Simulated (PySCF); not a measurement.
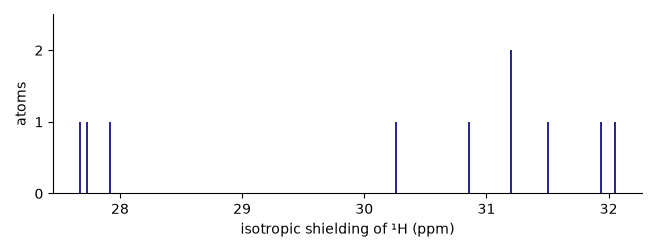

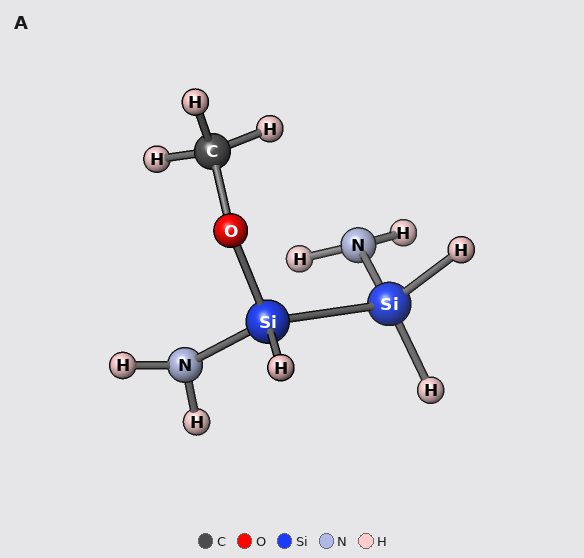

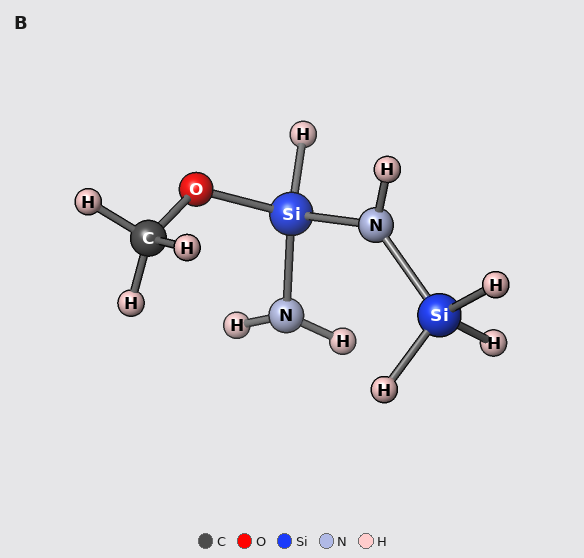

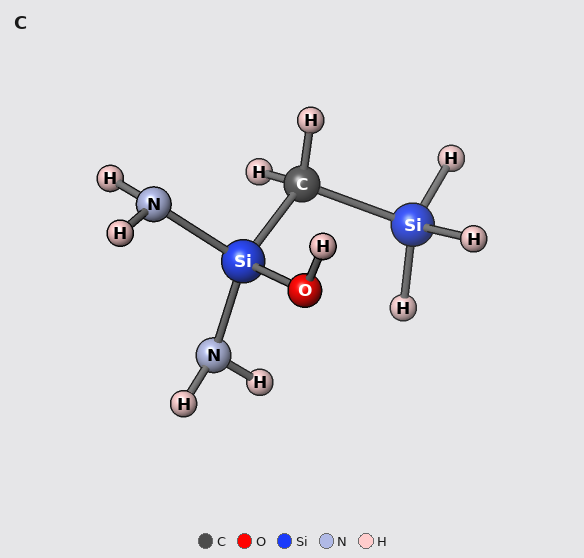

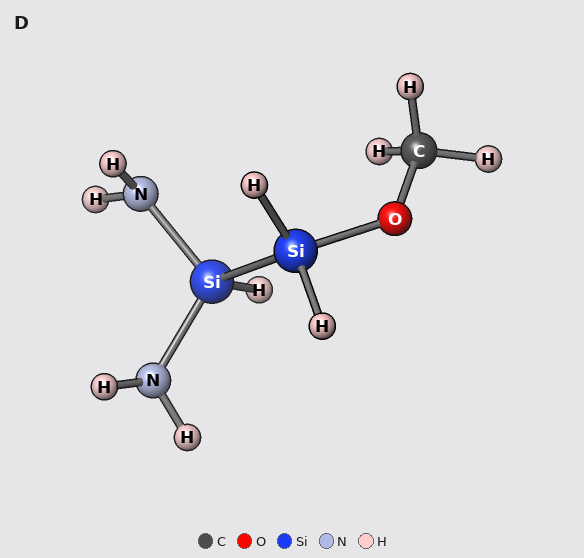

The sticks are computed shieldings of one of the molecules, for one fixed geometry (GFN2-xTB) with near-equal lines merged to their mean. Low shielding means a high chemical shift. Method: GIAO PBE0/pcSseg-1 NMR shielding, non-relativistic, gas phase (PySCF 2.14.0).

Match the spectrum to a structure.

Answer. C, `N[Si](N)(O)C[SiH3]`. Its 10 H atoms give lines at 27.67, 27.73, 27.92, 30.26, 30.85, 31.20 (2 atoms), 31.50, 31.94, 32.05 ppm.

The geometry is semi-empirical. Around Si such bond lengths and angles can be off by a tenth of an ångström or more and by several degrees, and values that hang on the shape move with them.

Run times: 4 timed runs behind this (PBE0/pcSseg-1 NMR shielding; inputs of 16 atoms) took 16 to 21 s of wall time each, on one thread of Arm Neoverse V2. The hosts were shared with other jobs.
